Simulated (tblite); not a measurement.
Geometry relaxation, with input and output: C5H11Si2

C5H11Si2, multiplicity 2, computed with GFN2-xTB geometry optimisation, gas phase (tblite 0.8.0).

It belongs to a series of runs on one base structure; here: H removed from sp3 C.

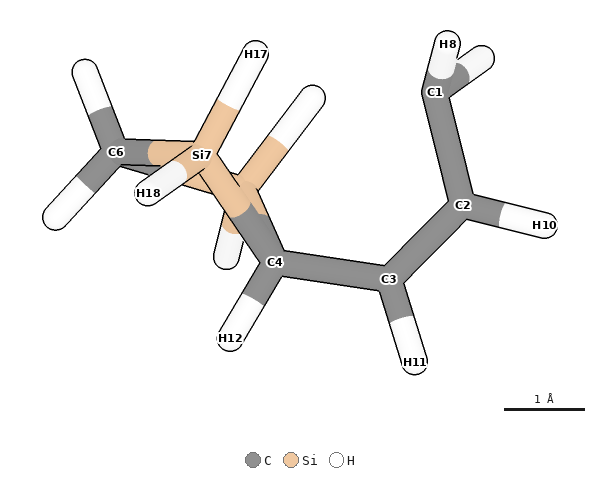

Fig. 1: The input geometry (stick view, seen at a tilt; atoms are numbered from 1 in the order of the input). Bond lengths as drawn: C–C 1.31 to 1.48 Å, C–H 1.08 to 1.12 Å, C–Si 1.85 to 1.89 Å and H–Si 1.45 to 1.47 Å.

Results in brief

```json
{"quantity": "outcome", "value": "converged"}
{"quantity": "total energy", "value": "−534.7110 eV"}
{"quantity": "hardware", "value": "1 CPU thread, shared host"}
{"quantity": "wall time", "value": "1.1 s"}
{"quantity": "peak memory", "value": "0.18 GiB"}
```

The input
```
{"job": {"kind": "relax", "xc": "GFN2-xTB", "basis": "xTB"}, "charge": 0, "multiplicity": 2}
C      1.925600     0.763200     0.158400
C      2.034500    -0.705900     0.324400
C      0.958200    -1.450600     0.364600
C     -0.428700    -0.962800     0.226400
Si    -0.826300     0.102400    -1.241500
C     -2.193300     0.800100    -0.145000
Si    -0.974100     0.470400     1.263900
H      2.298400     1.269400     1.083400
H      2.485100     1.124100    -0.727900
H      3.013800    -1.158200     0.440600
H      1.100600    -2.535100     0.491600
H     -1.142400    -1.805500     0.389500
H     -1.316800    -0.607600    -2.416900
H      0.204100     1.088200    -1.583300
H     -3.087600     0.133400    -0.135900
H     -2.406700     1.858900    -0.260300
H     -0.061600     1.577900     1.433900
H     -1.591500     0.044200     2.528300
```

The first line tells a small driver script what to run in tblite; the rest is the geometry in Å.

Command:
```bash
OMP_NUM_THREADS=1 python <driver script> task.json out
```

Log
```
step      E/eV     max force
  0    -532.91574    2.522
  1    -533.17921    1.572
  2    -533.28804    0.887
  3    -533.37482    0.660
  4    -533.45011    0.689
  5    -533.47773    0.680
  6    -533.49987    0.437
  7    -533.51786    0.321
  8    -533.53736    0.293
  9    -533.55199    0.317
 10    -533.56297    0.239
 11    -533.57220    0.207
 12    -533.58330    0.274
 13    -533.59921    0.355
 14    -533.61825    0.394
 15    -533.63594    0.421
 16    -533.65854    0.523
 17    -533.69992    0.757
 18    -533.75889    1.138
 19    -533.80996    1.716
 20    -533.92413    1.529
 21    -534.04143    0.699
 22    -534.20459    1.378
 23    -534.32379    1.113
 24    -534.41812    0.699
 25    -534.46116    0.695
 26    -534.48645    0.569
 27    -534.51052    0.322
 28    -534.53001    0.244
 29    -534.53963    0.265
 30    -534.55040    0.225
 31    -534.55965    0.204
 32    -534.56652    0.176
 33    -534.57172    0.163
 34    -534.57626    0.166
 35    -534.58134    0.170
 36    -534.58799    0.233
 37    -534.59563    0.306
 38    -534.60272    0.321
 39    -534.60829    0.273
 40    -534.61194    0.183
 41    -534.61479    0.203
 42    -534.61751    0.132
 43    -534.62110    0.134
 44    -534.62323    0.158
 45    -534.62594    0.182
 46    -534.62836    0.176
 47    -534.63118    0.120
 48    -534.63374    0.105
 49    -534.63583    0.097
 50    -534.63756    0.126
 51    -534.64006    0.131
 52    -534.64357    0.156
 53    -534.64677    0.129
 54    -534.64880    0.105
 55    -534.65059    0.101
 56    -534.65267    0.117
 57    -534.65558    0.173
 58    -534.65854    0.177
 59    -534.66076    0.119
 60    -534.66228    0.111
 61    -534.66400    0.099
 62    -534.66599    0.097
 63    -534.66759    0.111
 64    -534.66878    0.090
 65    -534.66986    0.077
 66    -534.67102    0.074
 67    -534.67226    0.076
 68    -534.67326    0.056
 69    -534.67392    0.053
 70    -534.67442    0.041
 71    -534.67495    0.056
 72    -534.67563    0.068
 73    -534.67640    0.066
 74    -534.67713    0.055
 75    -534.67774    0.053
 76    -534.67824    0.055
 77    -534.67866    0.058
 78    -534.67916    0.055
 79    -534.67983    0.059
 80    -534.68070    0.068
 81    -534.68170    0.077
 82    -534.68273    0.090
 83    -534.68374    0.075
 84    -534.68479    0.060
 85    -534.68589    0.088
 86    -534.68717    0.094
 87    -534.68865    0.101
 88    -534.69067    0.099
 89    -534.69286    0.137
 90    -534.69545    0.149
 91    -534.69715    0.118
 92    -534.69876    0.076
 93    -534.69961    0.068
 94    -534.70074    0.071
 95    -534.70137    0.065
 96    -534.70233    0.056
 97    -534.70321    0.058
 98    -534.70411    0.067
 99    -534.70488    0.068
100    -534.70570    0.067
101    -534.70648    0.062
102    -534.70712    0.075
103    -534.70768    0.055
104    -534.70815    0.062
105    -534.70857    0.056
106    -534.70919    0.065
107    -534.70960    0.048
108    -534.70977    0.030
109    -534.70986    0.026
110    -534.70997    0.031
111    -534.71011    0.045
112    -534.71028    0.042
113    -534.71040    0.024
114    -534.71047    0.016
115    -534.71051    0.016
116    -534.71057    0.021
117    -534.71066    0.027
118    -534.71077    0.022
119    -534.71084    0.014
120    -534.71088    0.012
121    -534.71091    0.012
122    -534.71094    0.016
123    -534.71098    0.012
124    -534.71100    0.009
```

Trajectory as extended XYZ (Å, eV, eV/Å), 6 of the 125 frames kept, from step=0 to step=124
```
18
Properties=species:S:1:pos:R:3:forces:R:3 step=0 energy=-532.91574
C     1.9256    0.7632    0.1584    2.4260  -0.3720   0.5820
C     2.0345   -0.7059    0.3244   -0.1420   1.3450  -0.2010
C     0.9582   -1.4506    0.3646   -0.6160  -1.7820   0.1770
C    -0.4287   -0.9628    0.2264    1.1120  -2.0460   0.4420
Si   -0.8263    0.1024   -1.2415   -0.4110   0.1890  -1.8600
C    -2.1933    0.8001   -0.1450   -0.4550   0.3600   0.0700
Si   -0.9741    0.4704    1.2639   -0.9820   0.5160   1.8090
H     2.2984    1.2694    1.0834   -0.6630  -0.0440  -0.7960
H     2.4851    1.1241   -0.7279   -0.6320  -0.0010   0.4520
H     3.0138   -1.1582    0.4406    0.1090   0.1900  -0.1130
H     1.1006   -2.5351    0.4916   -0.1970   0.3680  -0.0140
H    -1.1424   -1.8055    0.3895    0.4890   0.5410  -0.3450
H    -1.3168   -0.6076   -2.4169    0.0470  -0.0770  -0.2200
H     0.2041    1.0882   -1.5833   -0.1980  -0.1360  -0.0390
H    -3.0876    0.1334   -0.1359    0.6080   0.9600   0.0170
H    -2.4067    1.8589   -0.2603   -0.6270  -0.2740  -0.1690
H    -0.0616    1.5779    1.4339    0.0450   0.1600   0.1270
H    -1.5915    0.0442    2.5283    0.0870   0.1030   0.0790
18
Properties=species:S:1:pos:R:3:forces:R:3 step=25 energy=-534.46116
C     2.3645    0.6551    0.1496    0.2560   0.4310   0.1570
C     2.2377   -0.6966    0.2038   -0.0420   0.0870  -0.3880
C     1.0589   -1.4013    0.4696    0.1700  -0.0260  -0.3470
C    -0.2973   -0.8765    0.3451    0.1120  -0.1860  -0.0350
Si   -0.9238    0.0351   -1.2797    0.0890  -0.1090   0.0570
C    -2.1653    0.8969   -0.1237    0.0200  -0.0870  -0.0680
Si   -1.1781    0.4669    1.4415    0.0460  -0.2010  -0.0040
H     1.6060    1.2939    0.5940    0.2900  -0.0870  -0.4280
H     3.2886    1.1109   -0.2237   -0.5790  -0.1550   0.3510
H     3.1212   -1.2657   -0.1022   -0.3020  -0.0750   0.2830
H     1.1811   -2.4769    0.5437   -0.1620   0.0290   0.0760
H    -0.9967   -1.7187    0.4237    0.1100  -0.1150   0.0590
H    -1.5203   -0.8440   -2.2937    0.0680  -0.0200   0.0390
H    -0.0179    0.9794   -1.9114    0.1760   0.0040  -0.0190
H    -3.1313    0.4240   -0.1776   -0.3380  -0.1710   0.1190
H    -2.3396    1.9393   -0.2956   -0.0340   0.5210  -0.1120
H    -0.3469    1.5679    1.8791    0.1420   0.1820   0.1470
H    -1.9495   -0.0833    2.5516   -0.0210  -0.0230   0.1150
18
Properties=species:S:1:pos:R:3:forces:R:3 step=50 energy=-534.63756
C     2.3013    0.7098    0.1235   -0.0800  -0.0870  -0.0440
C     2.1883   -0.6443    0.2268   -0.0320  -0.0260  -0.0210
C     1.0315   -1.4097    0.3440    0.0040  -0.0110   0.0230
C    -0.3429   -0.9437    0.3104    0.0160  -0.0030  -0.0110
Si   -0.9640    0.0065   -1.2741    0.0320  -0.0390  -0.0140
C    -2.1414    0.9430   -0.0961    0.0080   0.0030  -0.0560
Si   -1.1220    0.4325    1.4463    0.0260  -0.0120  -0.0320
H     1.4525    1.3685    0.1056   -0.0010  -0.0350   0.0600
H     3.2699    1.1615    0.0290    0.0680   0.0780   0.0000
H     3.1136   -1.2120    0.2052   -0.0070   0.0260   0.0660
H     1.1694   -2.4829    0.4066    0.0500   0.0250   0.0310
H    -1.0008   -1.8101    0.4397    0.0320  -0.0150  -0.0530
H    -1.5421   -0.8377   -2.3198   -0.0540  -0.0230  -0.0070
H     0.0814    0.8464   -1.8482   -0.0180   0.0120  -0.0590
H    -3.1362    0.5037   -0.0915   -0.0230   0.0720   0.0150
H    -2.2592    2.0032   -0.2921   -0.0440   0.0350   0.0540
H    -0.2173    1.4792    1.9078    0.0180  -0.0100   0.0350
H    -1.8909   -0.1076    2.5709    0.0040   0.0100   0.0130
18
Properties=species:S:1:pos:R:3:forces:R:3 step=74 energy=-534.67713
C     2.2273    0.7463    0.1154   -0.0060  -0.0140  -0.0170
C     2.1800   -0.5998    0.3181    0.0210   0.0160   0.0190
C     1.0521   -1.4122    0.3468    0.0120  -0.0180  -0.0220
C    -0.3307   -0.9897    0.2127   -0.0010  -0.0090   0.0230
Si   -1.0143   -0.0136   -1.3289   -0.0050  -0.0250  -0.0150
C    -2.0478    1.0160   -0.0874   -0.0090   0.0160   0.0290
Si   -1.0662    0.3520    1.4193   -0.0420   0.0130   0.0310
H     1.3424    1.3242   -0.0792    0.0160   0.0200   0.0040
H     3.1644    1.2742    0.1347   -0.0190   0.0020  -0.0160
H     3.1234   -1.1095    0.4874   -0.0030   0.0310  -0.0190
H     1.2269   -2.4666    0.5167    0.0030  -0.0310  -0.0070
H    -0.9647   -1.8763    0.3033   -0.0060  -0.0330   0.0210
H    -1.7861   -0.8573   -2.2445   -0.0240  -0.0240  -0.0170
H    -0.0381    0.7470   -2.0990    0.0470   0.0190   0.0000
H    -3.0921    0.7157   -0.0609   -0.0200  -0.0060  -0.0230
H    -2.0475    2.0913   -0.2349    0.0420   0.0310   0.0160
H    -0.0773    1.2798    1.9582   -0.0120  -0.0040   0.0240
H    -1.8604   -0.2151    2.5162    0.0060   0.0170  -0.0310
18
Properties=species:S:1:pos:R:3:forces:R:3 step=99 energy=-534.70488
C     2.0970    0.8418    0.0555   -0.0070  -0.0150  -0.0420
C     2.1444   -0.5015    0.2770   -0.0260   0.0320   0.0540
C     1.0775   -1.3903    0.3617    0.0100  -0.0190  -0.0030
C    -0.3415   -1.0830    0.2481    0.0310  -0.0050  -0.0560
Si   -1.0274   -0.1119   -1.3010    0.0150  -0.0190   0.0040
C    -1.8367    1.1329   -0.0884    0.0110  -0.0090   0.0520
Si   -1.1323    0.2317    1.4490    0.0160   0.0280   0.0270
H     1.1736    1.3665   -0.1009   -0.0460   0.0240   0.0190
H     3.0016    1.4211    0.0034   -0.0120   0.0150   0.0190
H     3.1292   -0.9345    0.4200   -0.0230  -0.0320  -0.0330
H     1.3363   -2.4257    0.5415    0.0000  -0.0300   0.0040
H    -0.8957   -2.0208    0.3419    0.0020   0.0200   0.0010
H    -1.9950   -0.9167   -2.0551    0.0170   0.0120  -0.0090
H    -0.0128    0.4306   -2.1998   -0.0110  -0.0150  -0.0030
H    -2.9220    1.1688   -0.1238    0.0000  -0.0030  -0.0440
H    -1.4924    2.1582   -0.1947   -0.0150   0.0020  -0.0230
H    -0.1710    1.0023    2.2284    0.0320   0.0010   0.0390
H    -2.1416   -0.3634    2.3313    0.0070   0.0150  -0.0060
18
Properties=species:S:1:pos:R:3:forces:R:3 step=124 energy=-534.71100
C     2.0472    0.8470    0.0637   -0.0010   0.0040   0.0030
C     2.1260   -0.4985    0.2629   -0.0060  -0.0030  -0.0010
C     1.0737   -1.4026    0.3606   -0.0010  -0.0050   0.0000
C    -0.3443   -1.0928    0.2598    0.0000   0.0000  -0.0040
Si   -1.0066   -0.1240   -1.2978    0.0000   0.0010  -0.0050
C    -1.8045    1.1383   -0.0938    0.0010  -0.0010  -0.0020
Si   -1.1143    0.2433    1.4553    0.0000  -0.0010  -0.0040
H     1.1086    1.3606   -0.0343    0.0040   0.0020   0.0010
H     2.9370    1.4478   -0.0005    0.0000  -0.0020   0.0040
H     3.1193   -0.9246    0.3564    0.0000   0.0030   0.0010
H     1.3400   -2.4384    0.5289    0.0050  -0.0030  -0.0050
H    -0.9054   -2.0245    0.3627    0.0030   0.0020   0.0040
H    -1.9746   -0.9119   -2.0687    0.0030   0.0030   0.0060
H     0.0270    0.3937   -2.1892   -0.0060  -0.0040  -0.0020
H    -2.8898    1.1741   -0.1417    0.0010   0.0010   0.0020
H    -1.4617    2.1625   -0.2161   -0.0020  -0.0010  -0.0020
H    -0.1428    0.9821    2.2552    0.0050   0.0070   0.0020
H    -2.1437   -0.3258    2.3307   -0.0060  -0.0010   0.0010
```

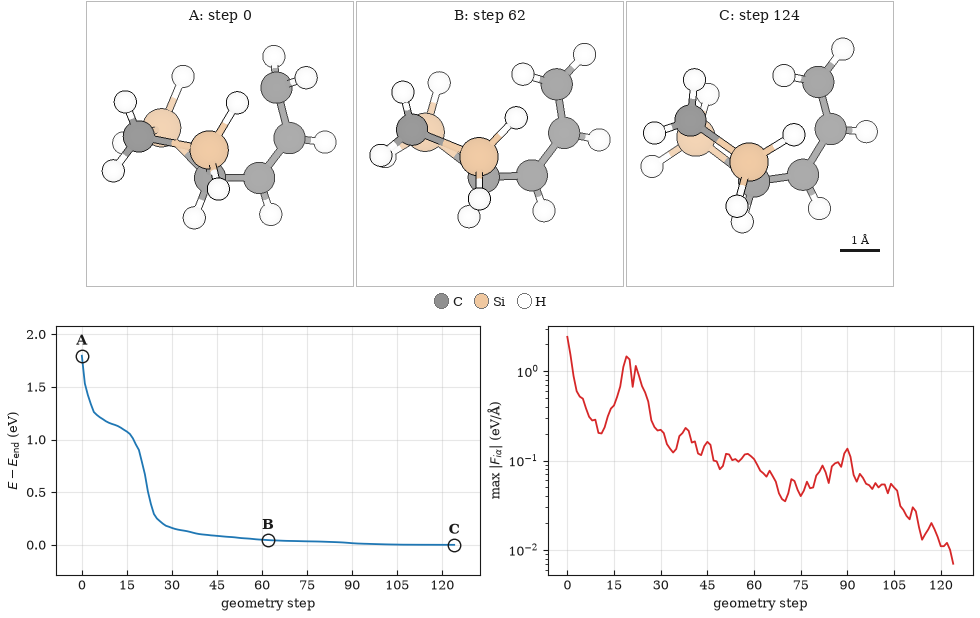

Fig. 2: Frames of the relaxation (ball-and-stick view, seen at a tilt) above the curves, on which the letters mark them (steps are counted from 0).

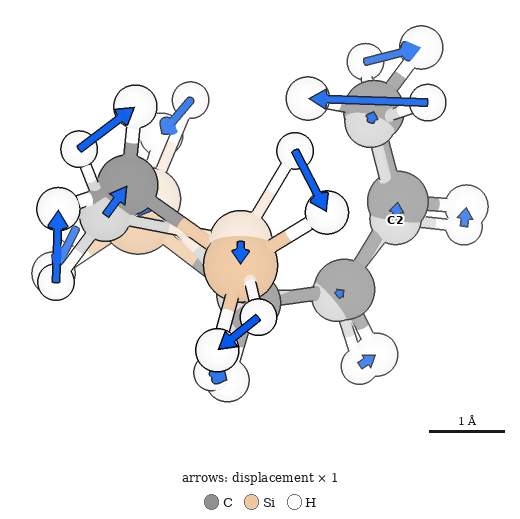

Fig. 3: Start (faint) and end (solid) with the displacements as blue arrows, at true length (ball-and-stick view, seen at a tilt). The two geometries are laid on each other by the best rigid fit. After 124 geometry steps the energy has fallen by 1.795 eV. The largest force component goes from 2.4 to 0.007 eV/Å. The atom that moves furthest after the best rigid fit is H8 (1.63 Å). By element the largest moves are H 1.63 Å, C 0.51 Å, Si 0.33 Å. Distances before and after: C1–C2 1.482 → 1.362 Å, C4–Si7 1.851 → 1.951 Å, C4–Si5 1.857 → 1.950 Å, C2–C3 1.309 → 1.391 Å. Among the angles that change: C2–C1–H8 109.4° → 122.4°, H15–C6–H16 115.2° → 106.2°, C2–C1–H9 112.0° → 120.8°. (Atoms are counted from 1 in the order of the input.)

Hardware: one thread of Arm Neoverse V1. The machine was shared with other jobs.
